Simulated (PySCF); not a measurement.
# C₄H₇N: a tour of settings, part 2 of 2

PySCF 2.14.0. Atoms count from 0.

## (4) NMR shieldings: PBE0/IGLO-III

Job settings and geometry (Å):

```
{"job": {"kind": "nmr", "xc": "PBE0", "basis": "IGLO-III", "pop": true, "scf": {"aux": "def2-universal-jkfit"}}, "charge": 0, "multiplicity": 1}
C      2.040821    -0.674884     0.525229
N      0.818224    -0.791737     0.272881
C      0.024345     0.333333     0.023113
C     -1.408962     0.261300     0.488631
C     -1.101719     0.153629    -0.964717
H      2.575974     0.280658     0.571587
H      2.614662    -1.569733     0.711267
H      0.520128     1.307524     0.056763
H     -1.704256    -0.635649     1.009151
H     -1.857038     1.167849     0.865256
H     -1.188330    -0.816790    -1.426745
H     -1.332649     0.983813    -1.614313
```

Method: GIAO PBE0/IGLO-III NMR shielding, non-relativistic, gas phase.

Log:

```text
final grid: 93432 points
cycle   1  E = -211.1244908991  dE =  7.020e-01  |g| = 3.473e-01  |ddm| = 2.151e+00
cycle   2  E = -211.0989610015  dE =  2.553e-02  |g| = 4.874e-01  |ddm| = 6.798e-01
cycle   3  E = -211.1542678163  dE = -5.531e-02  |g| = 1.049e-01  |ddm| = 4.082e-01
cycle   4  E = -211.1562770829  dE = -2.009e-03  |g| = 4.004e-02  |ddm| = 6.159e-02
cycle   5  E = -211.1566162029  dE = -3.391e-04  |g| = 6.680e-03  |ddm| = 2.467e-02
cycle   6  E = -211.1566254442  dE = -9.241e-06  |g| = 2.548e-03  |ddm| = 6.284e-03
cycle   7  E = -211.1566270651  dE = -1.621e-06  |g| = 2.731e-04  |ddm| = 1.999e-03
cycle   8  E = -211.1566270819  dE = -1.674e-08  |g| = 1.116e-04  |ddm| = 2.673e-04
cycle   9  E = -211.1566270844  dE = -2.498e-09  |g| = 2.786e-05  |ddm| = 8.146e-05
cycle  10  E = -211.1566270845  dE = -1.875e-10  |g| = 5.502e-06  |ddm| = 2.826e-05
converged SCF energy = -211.1566270845

GIAO shielding tensors (ppm)
atom      isotropic    diamagn.    paramagn.     s11        s22        s33       span
  0 C       32.705     249.181    -216.475    -71.309     49.094    120.332    191.641
  1 N     -152.688     325.397    -478.085   -498.521   -189.181    229.637    728.158
  2 C      139.467     239.042     -99.575     97.173    110.982    210.247    113.075
  3 C      173.207     251.476     -78.269    142.598    175.974    201.049     58.450
  4 C      173.186     251.215     -78.029    142.545    175.904    201.109     58.564
  5 H       23.805      30.041      -6.236     20.504     24.097     26.813      6.309
  6 H       24.655      29.161      -4.506     23.313     23.775     26.876      3.563
  7 H       28.905      31.290      -2.385     24.616     27.245     34.854     10.238
  8 H       30.792      31.427      -0.636     25.404     27.651     39.320     13.916
  9 H       30.914      31.250      -0.336     25.825     27.095     39.823     13.998
 10 H       30.790      31.445      -0.655     25.396     27.649     39.325     13.929
 11 H       30.909      31.257      -0.348     25.821     27.095     39.812     13.991
```

Wall time 32 s (1 thread of Arm Neoverse V1, shared host); peak memory 0.8 GiB.

Key values: δ C0 153.6, C2 46.9, C3 13.2, N1 415.0, H5 8.03, H6 7.18 ppm (means over like atoms).

## (5) Shielding tensors: PBE0/pcseg-1

Same as in step 4 but for these lines:

```diff
@@ -1,2 +1,2 @@
-{"job": {"kind": "nmr", "xc": "PBE0", "basis": "IGLO-III", "pop": true, "scf": {"aux": "def2-universal-jkfit"}}, "charge": 0, "multiplicity": 1}
+{"job": {"kind": "nmr", "xc": "PBE0", "basis": "pcseg-1", "pop": false, "scf": {"guess": "1e", "max_cycle": 92}}, "charge": 0, "multiplicity": 1}
 C      2.040821    -0.674884     0.525229
```

With the program's defaults for keys left out, this is: GIAO PBE0/pcseg-1 NMR shielding, non-relativistic, gas phase.

Log:

```text
final grid: 93432 points
cycle   1  E = -167.0598254928  dE =  3.661e+00  |g| = 7.329e+00  |ddm| = 6.091e+01
cycle   2  E = -175.3357206410  dE = -8.276e+00  |g| = 8.842e+00  |ddm| = 6.104e+01
cycle   3  E = -200.6810017886  dE = -2.535e+01  |g| = 4.493e+00  |ddm| = 1.256e+01
cycle   4  E = -206.8672488064  dE = -6.186e+00  |g| = 3.376e+00  |ddm| = 9.295e+00
cycle   5  E = -209.8580004876  dE = -2.991e+00  |g| = 2.018e+00  |ddm| = 5.641e+00
cycle   6  E = -210.8230491556  dE = -9.650e-01  |g| = 9.222e-01  |ddm| = 3.628e+00
cycle   7  E = -210.9942661992  dE = -1.712e-01  |g| = 3.716e-01  |ddm| = 8.486e-01
cycle   8  E = -211.0304832629  dE = -3.622e-02  |g| = 7.335e-02  |ddm| = 4.562e-01
cycle   9  E = -211.0320910285  dE = -1.608e-03  |g| = 2.191e-02  |ddm| = 1.054e-01
cycle  10  E = -211.0322166705  dE = -1.256e-04  |g| = 6.770e-03  |ddm| = 3.474e-02
cycle  11  E = -211.0322272532  dE = -1.058e-05  |g| = 1.838e-03  |ddm| = 7.638e-03
cycle  12  E = -211.0322280352  dE = -7.819e-07  |g| = 4.704e-04  |ddm| = 2.017e-03
cycle  13  E = -211.0322280874  dE = -5.223e-08  |g| = 1.800e-04  |ddm| = 6.563e-04
cycle  14  E = -211.0322280942  dE = -6.830e-09  |g| = 6.438e-05  |ddm| = 2.010e-04
cycle  15  E = -211.0322280950  dE = -8.099e-10  |g| = 2.500e-05  |ddm| = 7.730e-05
converged SCF energy = -211.0322280950

GIAO shielding tensors (ppm)
atom      isotropic    diamagn.    paramagn.     s11        s22        s33       span
  0 C       47.197     254.608    -207.412    -51.042     59.773    132.858    183.900
  1 N     -126.599     326.784    -453.383   -465.348   -157.556    243.107    708.455
  2 C      149.504     247.595     -98.092    108.721    122.289    217.501    108.779
  3 C      181.689     251.007     -69.318    151.708    185.297    208.061     56.353
  4 C      181.664     250.663     -68.998    151.656    185.216    208.120     56.463
  5 H       24.002      30.733      -6.731     20.539     24.357     27.110      6.571
  6 H       24.747      29.487      -4.740     23.256     23.703     27.281      4.025
  7 H       29.232      32.203      -2.970     24.928     27.407     35.361     10.433
  8 H       30.767      30.446       0.321     25.225     27.777     39.300     14.075
  9 H       30.891      30.586       0.305     25.703     27.189     39.781     14.079
 10 H       30.766      30.418       0.348     25.218     27.775     39.305     14.087
 11 H       30.886      30.565       0.320     25.699     27.189     39.770     14.072
```

It took 7 s on 1 thread of Arm Neoverse V1, shared host.

Despite a poor start guess, the SCF converged in 15 cycles.

Key values: δ C0 149.8, C2 47.5, C3 15.3, N1 397.5, H5 7.87, H6 7.13 ppm (means over like atoms).

## (6) Shielding tensors: revPBE/3-21G

Same as in step 5 but for these lines:

```diff
@@ -1,2 +1,2 @@
-{"job": {"kind": "nmr", "xc": "PBE0", "basis": "pcseg-1", "pop": false, "scf": {"guess": "1e", "max_cycle": 92}}, "charge": 0, "multiplicity": 1}
+{"job": {"kind": "nmr", "xc": "revPBE", "basis": "3-21G", "pop": false}, "charge": 0, "multiplicity": 1}
 C      2.040821    -0.674884     0.525229
```

Method: GIAO revPBE/3-21G NMR shielding, non-relativistic, gas phase.

Log:

```text
coarse grid: 9752 points
cycle   1  E = -210.0476532994  dE =  4.815e-01  |g| = 3.563e-01  |ddm| = 3.393e+00
cycle   2  E = -209.9813332139  dE =  6.632e-02  |g| = 6.247e-01  |ddm| = 1.391e+00
cycle   3  E = -210.0764788611  dE = -9.515e-02  |g| = 1.881e-01  |ddm| = 9.058e-01
cycle   4  E = -210.0849606614  dE = -8.482e-03  |g| = 2.761e-02  |ddm| = 1.766e-01
cycle   5  E = -210.0851069357  dE = -1.463e-04  |g| = 1.151e-02  |ddm| = 4.189e-02
cycle   6  E = -210.0851431960  dE = -3.626e-05  |g| = 8.186e-04  |ddm| = 1.692e-02
cycle   7  E = -210.0851434018  dE = -2.059e-07  |g| = 8.514e-05  |ddm| = 1.974e-03
final grid: 93432 points
cycle   8  E = -210.0904993277  dE = -3.431e-05  |g| = 9.779e-03  |ddm| = 2.264e-02
cycle   9  E = -210.0904758452  dE =  2.348e-05  |g| = 1.351e-02  |ddm| = 2.959e-02
cycle  10  E = -210.0905191258  dE = -4.328e-05  |g| = 4.558e-03  |ddm| = 2.053e-02
cycle  11  E = -210.0905243198  dE = -5.194e-06  |g| = 2.888e-04  |ddm| = 3.996e-03
cycle  12  E = -210.0905243388  dE = -1.897e-08  |g| = 1.212e-04  |ddm| = 5.941e-04
cycle  13  E = -210.0905243427  dE = -3.853e-09  |g| = 1.182e-05  |ddm| = 1.983e-04
cycle  14  E = -210.0905243427  dE = -4.263e-11  |g| = 3.324e-06  |ddm| = 2.565e-05
converged SCF energy = -210.0905243427

GIAO shielding tensors (ppm)
atom      isotropic    diamagn.    paramagn.     s11        s22        s33       span
  0 C       79.137     253.075    -173.938      0.638     91.708    145.064    144.426
  1 N      -64.892     324.860    -389.751   -371.954    -76.570    253.849    625.803
  2 C      162.007     242.416     -80.409    130.438    138.755    216.828     86.390
  3 C      189.568     250.854     -61.286    166.131    193.468    209.106     42.975
  4 C      189.548     250.402     -60.854    166.084    193.402    209.157     43.072
  5 H       24.946      29.664      -4.718     21.471     25.826     27.542      6.071
  6 H       25.739      29.373      -3.634     24.654     24.845     27.717      3.063
  7 H       30.325      30.609      -0.285     26.240     27.572     37.161     10.921
  8 H       31.805      30.545       1.260     26.512     28.828     40.075     13.563
  9 H       31.869      31.688       0.181     27.008     28.254     40.345     13.337
 10 H       31.803      30.446       1.357     26.507     28.823     40.080     13.573
 11 H       31.864      31.601       0.262     27.004     28.253     40.334     13.331
```

Run time: 4.2 s. Hardware: 1 thread of Arm Neoverse V1, shared host.

Key values: δ C0 126.4, C2 43.6, C3 16.0, N1 329.0, H5 8.33, H6 7.54 ppm (means over like atoms).

## (7) Side by side: NMR shifts

Shifts (ppm) of some atoms, chosen among heavy atoms and hydrogens apart, means over like atoms, with basis size and wall time:

```tsv
run	C0	C2	C3	H5	H6	H9	N1	functions	time
PBE0/pcSseg-1	151.1	45.5	13.4	7.86	7.08	0.96	417.6	120	17 s
PBE0/IGLO-III	153.6	46.9	13.2	8.03	7.18	0.92	415.0	245	32 s
PBE0/pcseg-1	149.8	47.5	15.3	7.87	7.13	0.98	397.5	105	7 s
revPBE/3-21G	126.4	43.6	16.0	8.33	7.54	1.41	329.0	59	4.2 s
```

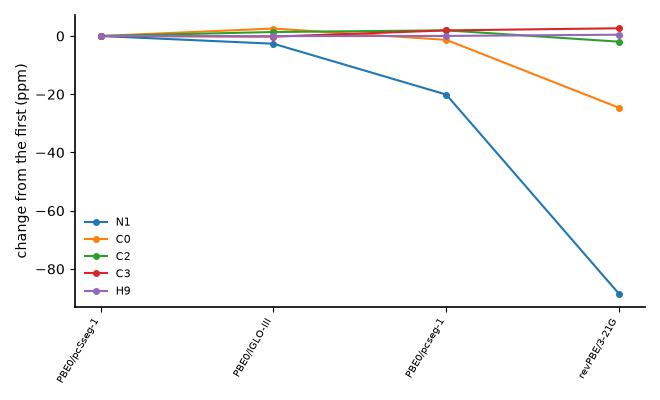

How five of the tabulated atoms move from run to run.

## (8) Summary of results

The summary covers parts 1 to 2.

| quantity | value |
| --- | --- |
| 13C shifts against TMS (PBE0/pcSseg-1, means over atoms taken as alike) | 151.1, 45.5, 13.4 ppm |
| 1H shifts against TMS (PBE0/pcSseg-1, means over atoms taken as alike) | 7.86, 7.08, 2.66, 1.05, 0.96 ppm |
| 15N shifts against NH3 (PBE0/pcSseg-1) | 417.6 ppm |
| potential on the surface of density 0.002 e/bohr³, 1st and 99th percentile | -1.60 V and 0.77 V |
| lowest singlet (PBE0/def2-SVPD) | 5.04 eV (246 nm), f = 0.001 |
| brightest single state of those computed | state 2, 6.71 eV, f = 0.353 |
| lowest triplet | 4.19 eV |
| range of the shift of N1 | 329.0 to 417.6 ppm |

Single values in the summary come from the first sound run of each kind (PBE0/pcSseg-1; PBE0/def2-SVPD), which need not be the best level. At PBE0/pcSseg-1: Shielding is most anisotropic at N1 (span 743 ppm, paramagnetic term -477 ppm). The first singlet state (HOMO→LUMO 0.98) lies at 5.04 eV and is weak; of the 6 states computed, the strongest absorption comes from state 2 at 6.71 eV. The lowest triplet lies 0.85 eV below the lowest singlet (triplets in Tamm-Dancoff, singlets in full TDDFT). Across the 4 runs the shift of N1 moves most, between 329.0 (revPBE/3-21G) and 417.6 ppm (PBE0/pcSseg-1).
